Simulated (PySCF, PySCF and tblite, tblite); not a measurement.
# C5H6F3NO: a path driven as rotation about a bond, and NMR exchange

Aim: the barrier and rate of rotation about a bond in C5H6F3NO (`C=CN(C)C(=O)C(F)(F)F`), and what it does to NMR lines.

Computed with tblite 0.8.0 (tight binding) and PySCF 2.14.0 (DFT, with response routines of our own); each step states its level. Atoms count from 0 throughout.

## Step 1: The starting structure

16 atoms, charge 0, multiplicity 1; geometry from: force field or distance geometry start.

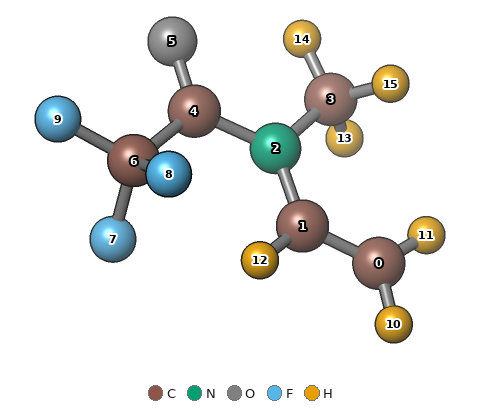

The starting geometry (carbon brown, nitrogen teal, oxygen grey, fluorine blue, hydrogen amber), atoms numbered.

## Step 2: GFN2-xTB relaxation, start minimum

What the job is given:

```
{"job": {"xc": "GFN2-xTB", "basis": "xTB", "kind": "relax"}, "charge": 0, "multiplicity": 1}
C      2.217100    -0.710900    -0.132800
C      0.871100    -0.710300    -0.017900
N      0.060400     0.400800    -0.045400
C      0.646100     1.735400    -0.250200
C     -1.360200     0.350400     0.094400
O     -2.050800     1.382100     0.040300
C     -2.023100    -1.022800     0.288200
F     -1.776600    -1.877900    -0.738600
F     -1.578200    -1.660500     1.420200
F     -3.384200    -0.955300     0.414100
H      2.758600    -1.644200    -0.087300
H      2.792100     0.187200    -0.278100
H      0.400500    -1.683200     0.146400
H      1.181700     1.747200    -1.201900
H     -0.101300     2.536300    -0.254300
H      1.339000     1.934500     0.591500
```

Started as:

```bash
> OMP_NUM_THREADS=1 python ens_run.py task.json out
```

One launch serves the whole session.

Log:

```text
step      E/eV     max force
  0    -950.40052    2.858
  1    -950.58091    2.107
  2    -950.62013    0.844
  3    -950.64147    0.462
  4    -950.66159    0.378
  5    -950.67585    0.423
  6    -950.68452    0.258
  7    -950.69153    0.156
  8    -950.69493    0.123
  9    -950.69584    0.086
 10    -950.69647    0.080
 11    -950.69700    0.069
 12    -950.69739    0.052
 13    -950.69770    0.049
 14    -950.69799    0.046
 15    -950.69824    0.042
 16    -950.69837    0.028
 17    -950.69844    0.015
 18    -950.69847    0.016
 19    -950.69850    0.011
 20    -950.69852    0.012
 21    -950.69854    0.009
 22    -950.69855    0.013
 23    -950.69856    0.011
 24    -950.69857    0.008
 25    -950.69858    0.007
 26    -950.69859    0.012
 27    -950.69860    0.016
 28    -950.69861    0.012
 29    -950.69862    0.005
 30    -950.69862    0.004
 31    -950.69862    0.004
 32    -950.69862    0.004
 33    -950.69863    0.003
```

Gain 0.298 eV; displacement 0.05 Å root mean square.

## Step 3: Relaxed scan, rotation

What the job is given:

```
{"job": {"xc": "GFN2-xTB", "basis": "xTB", "coordinate": [["t", [0, 1, 2, 3], 0.25], ["t", [0, 1, 2, 4], 0.25], ["t", [12, 1, 2, 3], 0.25], ["t", [12, 1, 2, 4], 0.25]], "kind": "drive"}, "charge": 0, "multiplicity": 1}
C      2.181475    -0.689136    -0.131553
C      0.862412    -0.723953    -0.005008
N      0.029713     0.394814    -0.044343
C      0.643098     1.696898    -0.236676
C     -1.314426     0.371352     0.082405
O     -2.027331     1.348322     0.046592
C     -1.983743    -1.016411     0.288804
F     -1.761047    -1.861387    -0.734283
F     -1.563342    -1.638857     1.405120
F     -3.299504    -0.876982     0.395980
H      2.740279    -1.605310    -0.087854
H      2.749681     0.210156    -0.278717
H      0.370994    -1.670844     0.140221
H      1.174940     1.719884    -1.187429
H     -0.146226     2.445511    -0.243303
H      1.335432     1.904887     0.578633
```

Log:

```text
point  coordinate     E/eV
  0    104.800     -950.68901
  1    119.600     -950.66424
  2    134.500     -950.61955
  3    149.500     -950.57163
  4    164.800     -950.54682
  5    180.000     -950.54837
  6    195.100     -950.56744
  7    210.000     -950.58069
  8    224.800     -950.57744
  9    239.600     -950.54748
 10    254.400     -950.49965
 11    269.900     -950.46027
```

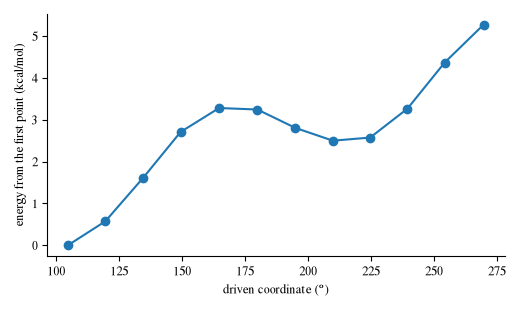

Energy along the scan.

## Step 4: Nudged elastic band, leg 1

The job, as its differences from that of step 3:

```diff
@@ -1,2 +1,2 @@
-{"job": {"xc": "GFN2-xTB", "basis": "xTB", "coordinate": [["t", [0, 1, 2, 3], 0.25], ["t", [0, 1, 2, 4], 0.25], ["t", [12, 1, 2, 3], 0.25], ["t", [12, 1, 2, 4], 0.25]], "kind": "drive"}, "charge": 0, "multiplicity": 1}
+{"job": {"xc": "GFN2-xTB", "basis": "xTB", "kind": "neb"}, "charge": 0, "multiplicity": 1}
 C      2.181475    -0.689136    -0.131553
```

Log:

```text
image   E - E0 / eV
  0       0.0000
  1       0.0222
  2       0.0756
  3       0.1397
  4       0.1548
  5       0.1335
  6       0.1141
```

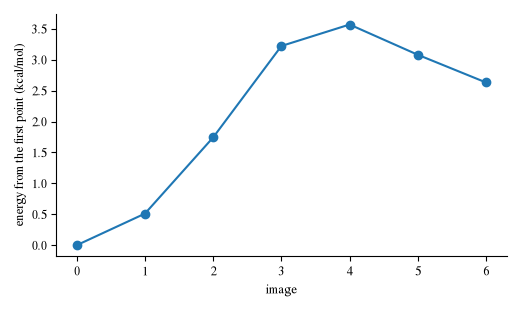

Energy along the band.

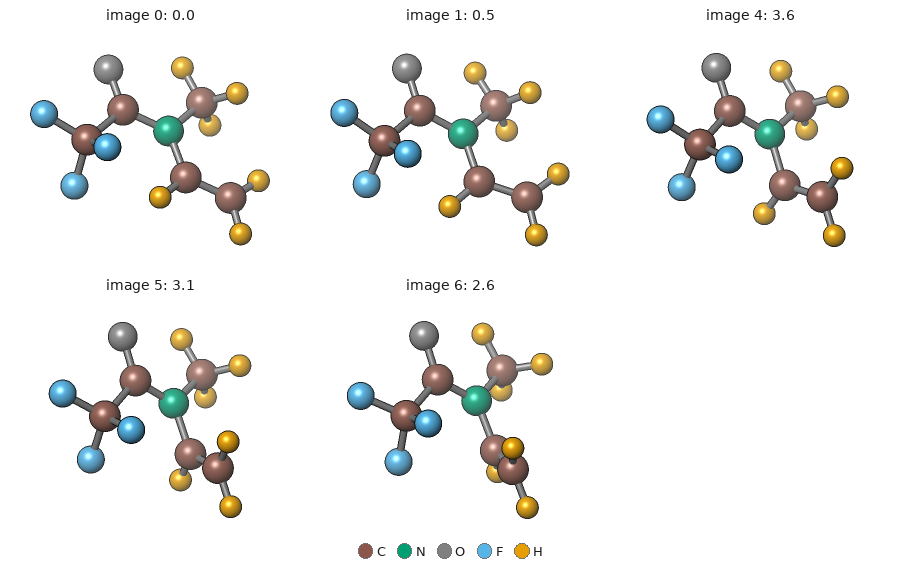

Images along the band, with energies in kcal/mol.

## Step 5: Saddle search, leg 1

What the job is given:

```
{"job": {"xc": "GFN2-xTB", "basis": "xTB", "kind": "saddle"}, "charge": 0, "multiplicity": 1}
C      1.810161    -0.976668     0.365355
C      0.871425    -0.622088    -0.489060
N      0.019323     0.496388    -0.264090
C      0.581699     1.796837    -0.577411
C     -1.237195     0.426359     0.193042
O     -1.975754     1.365374     0.375146
C     -1.722460    -1.016098     0.507578
F     -1.676868    -1.819619    -0.570646
F     -0.977097    -1.610002     1.457120
F     -2.977685    -1.012510     0.941592
H      2.474692    -1.794323     0.154023
H      1.938203    -0.471634     1.307681
H      0.718982    -1.131794    -1.432876
H      1.046449     1.765143    -1.562492
H     -0.224612     2.527768    -0.569351
H      1.330737     2.076867     0.164389
```

Log:

```text
step      E/eV     max force
  0    -950.54386   0.0351
  1    -950.54684   0.1492
  2    -950.54607   0.0466
  3    -950.54730   0.0334
  4    -950.54784   0.0944
  5    -950.54773   0.0073
  6    -950.54821   0.0150
  7    -950.54849   0.0307
  8    -950.54864   0.0222
  9    -950.54868   0.0044
 10    -950.54869   0.0014
lowest wavenumbers (cm-1): -78.0 61.8 85.6 120.6 159.7 168.8
```

Point group C1; 1 imaginary mode, 78i cm⁻¹, carried by C0, H11, H12, F7. Steps downhill from it reached both ends.

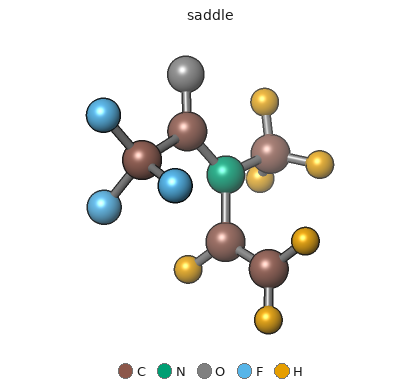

The saddle point.

## Step 6: Saddle search, other pyramid

What the job is given:

```
{"job": {"xc": "GFN2-xTB", "basis": "xTB", "kind": "saddle"}, "charge": 0, "multiplicity": 1}
C      1.801683    -0.974769     0.389236
C      0.871822    -0.619527    -0.474631
N      0.021978     0.503082    -0.260364
C     -1.302771     0.214070     0.254246
C      0.377271     1.776895    -0.471578
O     -0.315100     2.747836    -0.276694
C      1.817701     1.946780    -1.029961
F      2.748031     1.400889    -0.225419
F      1.966087     1.366090    -2.234250
F      2.130077     3.229594    -1.172455
H      2.450452    -1.808973     0.194558
H      1.936510    -0.456756     1.323734
H      0.719979    -1.137991    -1.413661
H     -1.224241    -0.306128     1.209823
H     -1.825865     1.158480     0.391116
H     -1.848687    -0.412628    -0.451226
```

Log:

```text
step      E/eV     max force
  0    -950.51136   0.3272
  1    -950.54043   0.2387
  2    -950.55006   0.1601
  3    -950.55164   0.2100
  4    -950.55594   0.3135
  5    -950.55350   0.1680
  6    -950.55198   0.0655
  7    -950.54875   0.1383
  8    -950.55116   0.0254
  9    -950.54977   0.0428
 10    -950.54886   0.0474
 11    -950.54864   0.0312
 12    -950.54869   0.0046
 13    -950.54869   0.0017
lowest wavenumbers (cm-1): -78.2 61.7 85.5 120.5 159.7 168.7
```

Point group C1; 1 imaginary mode, 78i cm⁻¹, carried by C0, H11, H12, F8. It was not shown to link both ends.

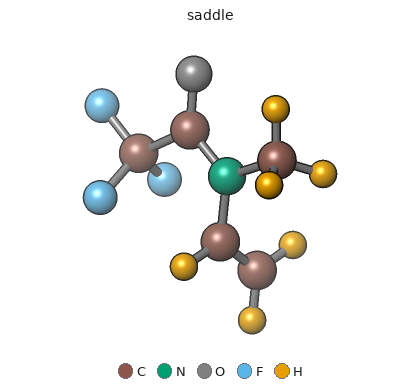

The saddle point.

## Step 7: Shieldings, start: PBE0/pcSseg-1 in chloroform

What the job is given:

```
{"job": {"kind": "nmr", "xc": "PBE0", "basis": "pcSseg-1", "solvent": "chloroform", "pop": false}, "charge": 0, "multiplicity": 1}
C      2.181475    -0.689136    -0.131553
C      0.862412    -0.723953    -0.005008
N      0.029713     0.394814    -0.044343
C      0.643098     1.696898    -0.236676
C     -1.314426     0.371352     0.082405
O     -2.027331     1.348322     0.046592
C     -1.983743    -1.016411     0.288804
F     -1.761047    -1.861387    -0.734283
F     -1.563342    -1.638857     1.405120
F     -3.299504    -0.876982     0.395980
H      2.740279    -1.605310    -0.087854
H      2.749681     0.210156    -0.278717
H      0.370994    -1.670844     0.140221
H      1.174940     1.719884    -1.187429
H     -0.146226     2.445511    -0.243303
H      1.335432     1.904887     0.578633
```

Log:

```text
coarse grid: 14560 points
cycle   1  E = -622.5746466476  dE =  1.849e+00  |g| = 1.230e+00  |ddm| = 3.629e+00
cycle   2  E = -621.7680989585  dE =  8.065e-01  |g| = 2.445e+00  |ddm| = 2.441e+00
cycle   3  E = -622.8334090683  dE = -1.065e+00  |g| = 2.975e-01  |ddm| = 1.876e+00
cycle   4  E = -622.8473613268  dE = -1.395e-02  |g| = 1.369e-01  |ddm| = 2.839e-01
cycle   5  E = -622.8505582596  dE = -3.197e-03  |g| = 2.452e-02  |ddm| = 9.290e-02
cycle   6  E = -622.8506793973  dE = -1.211e-04  |g| = 7.524e-03  |ddm| = 1.896e-02
cycle   7  E = -622.8506893452  dE = -9.948e-06  |g| = 2.259e-03  |ddm| = 4.563e-03
final grid: 145288 points
cycle   8  E = -622.9380945878  dE = -5.027e-05  |g| = 1.316e-02  |ddm| = 3.724e-02
cycle   9  E = -622.9380119562  dE =  8.263e-05  |g| = 2.488e-02  |ddm| = 2.586e-02
cycle  10  E = -622.9381275381  dE = -1.156e-04  |g| = 2.333e-03  |ddm| = 1.775e-02
cycle  11  E = -622.9381286250  dE = -1.087e-06  |g| = 4.745e-04  |ddm| = 1.606e-03
cycle  12  E = -622.9381286645  dE = -3.951e-08  |g| = 2.070e-04  |ddm| = 4.683e-04
cycle  13  E = -622.9381286747  dE = -1.017e-08  |g| = 4.982e-05  |ddm| = 1.809e-04
cycle  14  E = -622.9381286752  dE = -4.957e-10  |g| = 1.085e-05  |ddm| = 3.833e-05
converged SCF energy = -622.9381286752

GIAO shielding tensors (ppm)
atom      isotropic    diamagn.    paramagn.     s11        s22        s33       span
  0 C       84.659     255.770    -171.111     -5.327     84.785    174.517    179.844
  1 C       47.766     255.299    -207.533    -61.176     65.771    138.703    199.879
  2 N      103.220     336.009    -232.789     11.658    123.159    174.843    163.185
  3 C      156.544     247.295     -90.751    130.465    157.295    181.872     51.407
  4 C       26.795     247.993    -221.198    -60.623     62.723     78.284    138.907
  5 O      -76.070     398.893    -474.963   -386.017   -185.092    342.898    728.915
  6 C       60.412     245.826    -185.415     47.556     53.580     80.099     32.543
  7 F      248.932     475.223    -226.291    163.887    247.431    335.478    171.590
  8 F      248.933     475.225    -226.292    163.884    247.415    335.499    171.615
  9 F      261.550     466.086    -204.537    187.829    260.798    336.023    148.194
 10 H       26.788      29.371      -2.582     24.768     25.468     30.129      5.361
 11 H       26.742      31.859      -5.117     24.210     24.522     31.494      7.284
 12 H       24.207      32.854      -8.647     19.857     21.800     30.964     11.107
 13 H       28.927      30.299      -1.373     24.819     26.426     35.534     10.715
 14 H       26.860      30.417      -3.557     21.108     28.203     31.268     10.161
 15 H       28.929      30.293      -1.364     24.824     26.416     35.548     10.724
```

Wall time 33 s (1 thread of Arm Neoverse V1, shared host); peak memory 1.1 GiB.

In short: HOMO -7.08 eV, LUMO -0.99 eV; dipole 4.37 D.

## Step 8: Shieldings, saddle of leg 1: PBE0/pcSseg-1 in chloroform

What the job is given:

```
{"job": {"kind": "nmr", "xc": "PBE0", "basis": "pcSseg-1", "solvent": "chloroform", "pop": false}, "charge": 0, "multiplicity": 1}
C      1.801683    -0.974769     0.389236
C      0.871822    -0.619527    -0.474631
N      0.021978     0.503082    -0.260364
C      0.582814     1.801188    -0.582374
C     -1.240641     0.427805     0.179608
O     -1.989665     1.360888     0.348135
C     -1.714858    -1.018404     0.494385
F     -1.613616    -1.835178    -0.570241
F     -0.995105    -1.584491     1.479795
F     -2.985926    -1.034827     0.878589
H      2.450452    -1.808973     0.194558
H      1.936510    -0.456756     1.323734
H      0.719979    -1.137991    -1.413661
H      0.877983     1.827747    -1.632169
H     -0.179568     2.554839    -0.395144
H      1.456159     1.995366     0.040545
```

Log:

```text
coarse grid: 14560 points
cycle   1  E = -622.5772661256  dE =  1.812e+00  |g| = 1.211e+00  |ddm| = 3.618e+00
cycle   2  E = -621.7981784333  dE =  7.791e-01  |g| = 2.402e+00  |ddm| = 2.427e+00
cycle   3  E = -622.8235237179  dE = -1.025e+00  |g| = 3.052e-01  |ddm| = 1.890e+00
cycle   4  E = -622.8384350452  dE = -1.491e-02  |g| = 1.346e-01  |ddm| = 2.885e-01
cycle   5  E = -622.8414958322  dE = -3.061e-03  |g| = 2.935e-02  |ddm| = 9.265e-02
cycle   6  E = -622.8416658139  dE = -1.700e-04  |g| = 9.093e-03  |ddm| = 2.227e-02
cycle   7  E = -622.8416813925  dE = -1.558e-05  |g| = 2.732e-03  |ddm| = 6.551e-03
cycle   8  E = -622.8416827885  dE = -1.396e-06  |g| = 7.148e-04  |ddm| = 2.244e-03
final grid: 145288 points
cycle   9  E = -622.9290454252  dE = -4.326e-05  |g| = 1.183e-02  |ddm| = 2.798e-02
cycle  10  E = -622.9289783182  dE =  6.711e-05  |g| = 2.233e-02  |ddm| = 2.321e-02
cycle  11  E = -622.9290724463  dE = -9.413e-05  |g| = 2.522e-03  |ddm| = 1.615e-02
cycle  12  E = -622.9290737209  dE = -1.275e-06  |g| = 3.685e-04  |ddm| = 1.699e-03
cycle  13  E = -622.9290737378  dE = -1.684e-08  |g| = 1.825e-04  |ddm| = 3.237e-04
cycle  14  E = -622.9290737445  dE = -6.765e-09  |g| = 4.471e-05  |ddm| = 1.417e-04
cycle  15  E = -622.9290737450  dE = -4.179e-10  |g| = 1.267e-05  |ddm| = 3.521e-05
converged SCF energy = -622.9290737450

GIAO shielding tensors (ppm)
atom      isotropic    diamagn.    paramagn.     s11        s22        s33       span
  0 C       52.678     254.566    -201.888    -69.278     62.629    164.683    233.960
  1 C       42.369     255.382    -213.013    -76.735     73.011    130.833    207.567
  2 N      122.153     335.563    -213.411     23.245    155.353    187.861    164.617
  3 C      149.691     245.509     -95.818    121.305    144.353    183.415     62.111
  4 C       27.270     248.350    -221.080    -62.716     64.015     80.510    143.225
  5 O      -36.721     399.375    -436.097   -305.869   -158.152    353.859    659.728
  6 C       60.673     244.771    -184.098     48.269     54.293     79.457     31.188
  7 F      252.270     475.274    -223.004    171.418    252.459    332.933    161.515
  8 F      246.098     475.965    -229.867    162.705    238.382    337.209    174.504
  9 F      266.608     466.905    -200.298    188.081    270.363    341.379    153.298
 10 H       25.555      29.333      -3.779     22.316     25.651     28.697      6.381
 11 H       25.614      31.786      -6.173     20.482     25.833     30.527     10.045
 12 H       24.806      31.725      -6.920     23.360     24.522     26.536      3.176
 13 H       28.827      28.774       0.053     24.135     26.920     35.426     11.291
 14 H       27.152      29.971      -2.818     22.240     27.268     31.950      9.710
 15 H       28.959      29.617      -0.658     23.791     27.750     35.335     11.545
```

Run time: 41 s. Hardware: 1 thread of Arm Neoverse V1, shared host; peak memory 1.1 GiB.

In short: HOMO -7.70 eV, LUMO -0.54 eV; dipole 5.29 D.

The fields below are evaluated on a grid from the run's orbitals.

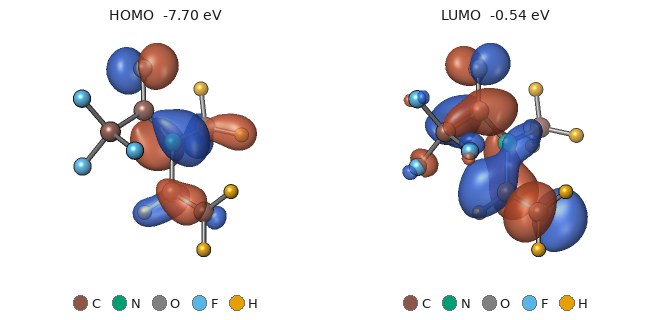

PBE0/pcSseg-1 orbitals near the gap, drawn at the value that encloses 70 % of each; the two colours are the two signs.

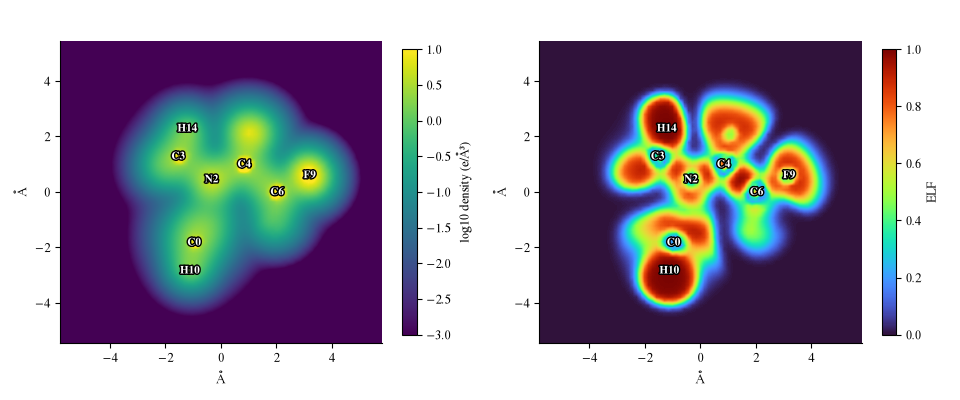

Density (left) and ELF (right) in a plane through or near 8 of the atoms.

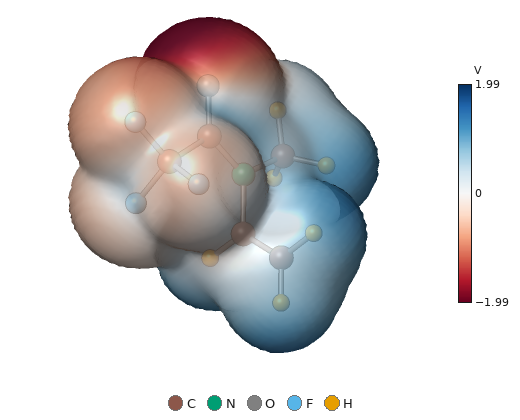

Electrostatic potential on the surface of density 0.002 e/bohr³; red is low, blue high. It runs from -1.99 V near O5 to 1.35 V near H10.

## Step 9: Shieldings, end: PBE0/pcSseg-1 in chloroform

What the job is given:

```
{"job": {"kind": "nmr", "xc": "PBE0", "basis": "pcSseg-1", "solvent": "chloroform", "pop": false}, "charge": 0, "multiplicity": 1}
C      1.556984    -1.230457     0.414774
C      1.020426    -0.468208    -0.519974
N      0.083302     0.560794    -0.281768
C      0.479370     1.873851    -0.758342
C     -1.111550     0.437217     0.318616
O     -1.856717     1.353624     0.578601
C     -1.579511    -1.013934     0.625504
F     -1.296049    -1.880284    -0.363114
F     -1.041541    -1.514500     1.748861
F     -2.900003    -1.037478     0.787077
H      2.273305    -1.988191     0.154714
H      1.296971    -1.145232     1.455291
H      1.321471    -0.539412    -1.558326
H      0.698703     1.827700    -1.825691
H     -0.341426     2.565367    -0.579612
H      1.366694     2.213787    -0.223283
```

Log:

```text
coarse grid: 14560 points
cycle   1  E = -622.5767605737  dE =  1.824e+00  |g| = 1.214e+00  |ddm| = 3.600e+00
cycle   2  E = -621.8032538513  dE =  7.735e-01  |g| = 2.397e+00  |ddm| = 2.389e+00
cycle   3  E = -622.8250734125  dE = -1.022e+00  |g| = 3.061e-01  |ddm| = 1.851e+00
cycle   4  E = -622.8402605131  dE = -1.519e-02  |g| = 1.313e-01  |ddm| = 2.864e-01
cycle   5  E = -622.8431374526  dE = -2.877e-03  |g| = 2.900e-02  |ddm| = 9.029e-02
cycle   6  E = -622.8433033522  dE = -1.659e-04  |g| = 9.141e-03  |ddm| = 2.251e-02
cycle   7  E = -622.8433193870  dE = -1.603e-05  |g| = 2.855e-03  |ddm| = 6.876e-03
cycle   8  E = -622.8433209910  dE = -1.604e-06  |g| = 6.816e-04  |ddm| = 2.319e-03
final grid: 145288 points
cycle   9  E = -622.9301596669  dE = -4.117e-05  |g| = 1.202e-02  |ddm| = 3.059e-02
cycle  10  E = -622.9300887781  dE =  7.089e-05  |g| = 2.286e-02  |ddm| = 2.381e-02
cycle  11  E = -622.9301880282  dE = -9.925e-05  |g| = 2.420e-03  |ddm| = 1.648e-02
cycle  12  E = -622.9301892258  dE = -1.198e-06  |g| = 3.632e-04  |ddm| = 1.613e-03
cycle  13  E = -622.9301892424  dE = -1.664e-08  |g| = 1.861e-04  |ddm| = 3.319e-04
cycle  14  E = -622.9301892495  dE = -7.080e-09  |g| = 4.872e-05  |ddm| = 1.523e-04
cycle  15  E = -622.9301892500  dE = -5.080e-10  |g| = 1.183e-05  |ddm| = 3.836e-05
converged SCF energy = -622.9301892500

GIAO shielding tensors (ppm)
atom      isotropic    diamagn.    paramagn.     s11        s22        s33       span
  0 C       63.605     255.224    -191.619    -47.151     72.423    165.544    212.695
  1 C       43.967     254.750    -210.782    -72.321     76.565    127.658    199.979
  2 N      112.323     335.172    -222.849     16.085    146.696    174.188    158.102
  3 C      151.759     245.450     -93.691    125.195    144.879    185.203     60.008
  4 C       26.685     248.871    -222.186    -62.760     63.806     79.009    141.769
  5 O      -50.798     399.402    -450.200   -321.615   -176.183    345.404    667.019
  6 C       60.642     243.844    -183.202     47.634     55.155     79.138     31.504
  7 F      248.069     476.289    -228.220    172.393    251.616    320.199    147.806
  8 F      234.422     474.648    -240.226    137.411    239.636    326.219    188.808
  9 F      262.716     467.041    -204.325    185.624    262.716    339.808    154.184
 10 H       25.984      29.264      -3.280     23.422     25.686     28.844      5.422
 11 H       25.834      32.135      -6.301     21.264     25.907     30.331      9.067
 12 H       25.214      31.568      -6.354     23.025     25.573     27.045      4.020
 13 H       28.878      28.895      -0.017     24.253     26.983     35.398     11.145
 14 H       27.149      29.883      -2.734     22.076     27.551     31.822      9.746
 15 H       29.065      28.929       0.136     24.275     27.072     35.847     11.572
```

Wall time 33 s (1 thread of Arm Neoverse V1, shared host); peak memory 1.1 GiB.

This run: HOMO -7.39 eV, LUMO -0.70 eV; dipole 5.09 D.

[end of part 1 of 2]
